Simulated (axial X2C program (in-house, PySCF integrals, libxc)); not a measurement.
## Relativistic diatomic calculation for FrAs⁺

FrAs⁺. The reference is closed-shell FrAs; the roots are the vertical energies to take an electron from it, which leaves states of FrAs⁺. The distance is the PBE0 minimum at charge 0. Computed at this level: EOM-IP-CCSD, two-component X2C with atomic mean-field Coulomb and Gaunt terms, Fr dyall-cv3z, As dyall-cv3z (cores contracted) (axial X2C program (in-house, PySCF integrals, libxc)).

Input:
```
{"zs": [87, 33], "q": 1, "bas": ["dyall-cv3z", "dyall-cv3z"], "r0": 3.44, "eom": "ip", "rq": 0, "thr": -2.0, "nmax": 95, "grid": [1, 0.96, 1.045, 0.92, 1.09, 1.15]}
```

The line is the task of a batch: nuclear charges, charge, bases, a first guess of the distance and further settings. This report covers the levels named above. The log is that of the reference distance 3.435 Å.

The run was one of a batch that the task file lists, launched with:
```bash
python <driver script> task.json out
```

Log:
```
two-component X2C + atomic mean field  HF
basis functions 284  fitting functions 1515  grid points 5807
iter        total energy     max residual
   1     -26532.271285337     1.23e+00
   2     -26532.315921101     1.11e-02
   3     -26532.316898762     2.83e-02
   4     -26532.317118463     4.87e-03
   5     -26532.317155967     2.19e-03
   6     -26532.317171929     2.04e-03
   7     -26532.317181287     6.57e-04
   8     -26532.317191817     8.78e-04
   9     -26532.317198388     1.18e-03
  10     -26532.317200878     5.23e-04
  11     -26532.317201256     5.01e-05
  12     -26532.317201287     2.15e-05
  13     -26532.317201289     8.42e-06
  14     -26532.317201289     7.66e-07
converged
one-electron -37073.95145964  Coulomb 10640.20285890  exact exchange -515.08104736  xc functional 0.00000000  nuclear repulsion 442.29047236  atomic mean-field constant -25.77802555
correlated 14  virtual 330  natural virtual 92  E(MP2) -0.254498473  MP2 remainder -0.014638019
iter   CCSD correlation   residual
   1     -0.265733360   1.52e-01
   2     -0.276756183   9.29e-02
   3     -0.279780845   6.02e-02
   4     -0.281109520   3.33e-02
   5     -0.281547191   1.46e-02
   6     -0.281687670   7.13e-03
   7     -0.281765695   5.08e-03
   8     -0.281770360   3.67e-03
   9     -0.281774218   2.19e-03
  10     -0.281791848   1.49e-03
  11     -0.281803678   1.24e-03
  12     -0.281807813   1.00e-03
  13     -0.281803566   7.20e-04
  14     -0.281805396   3.80e-04
  15     -0.281810306   2.15e-04
  16     -0.281815470   1.43e-04
  17     -0.281818969   9.16e-05
  18     -0.281821093   5.94e-05
  19     -0.281822026   3.96e-05
  20     -0.281822414   2.88e-05
  21     -0.281822476   2.03e-05
  22     -0.281822359   1.46e-05
  23     -0.281822246   1.27e-05
  24     -0.281822111   1.13e-05
  25     -0.281822037   9.48e-06
  26     -0.281822060   7.30e-06
  27     -0.281822187   5.10e-06
  28     -0.281822327   3.27e-06
  29     -0.281822401   1.94e-06
  30     -0.281822437   1.33e-06
  31     -0.281822457   9.57e-07
(T) -0.01292210687192773  T1 0.0152  D1 0.0347  max T2 0.294
EOM-IP-CCSD roots
2*Omega      energy/Eh   energy/eV  one-particle weight
    1       0.20930643      5.6955      0.803
    1       0.27571414      7.5026      0.082
    1       0.28473513      7.7480      0.013
    1       0.31925735      8.6874      0.001
    3       0.20466194      5.5691      0.834
    3       0.27060836      7.3636      0.110
    3       0.28828772      7.8447      0.000
    5       0.28977430      7.8852      0.000
```

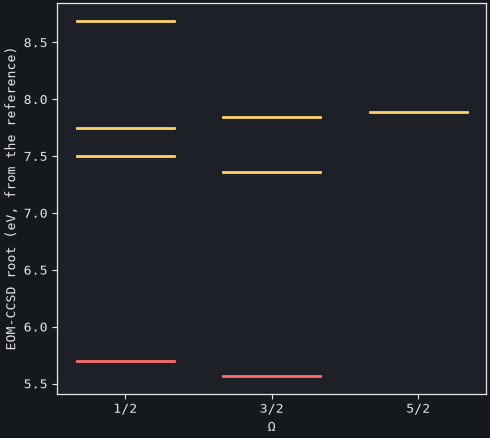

*EOM-CCSD roots by Ω at 3.44 Å; roots whose one-particle weight is under 0.8 have the second colour.*

The lowest has Ω = 3/2 and lies at 5.569 eV, with one-particle weight 0.83. 6 of the 8 roots are less well described at this level.

Key numbers:

- outcome: converged
- HF energy of the reference FrAs: −26532.31720 hartree
- MP2 energy of the reference FrAs: −26532.57170 hartree
- CCSD energy of the reference FrAs (with the MP2 share of the virtual spinors left out of the coupled-cluster step): −26532.61366 hartree
- CCSD(T) energy of the reference FrAs: −26532.62658 hartree
- T1 diagnostic (spinor form; for a closed shell √2 times the usual value): 0.015
- hardware: 1 thread of Intel Xeon (Sapphire Rapids), 176 GiB of memory available, shared host
- wall time: 37 s
- peak memory: 0.94 GiB
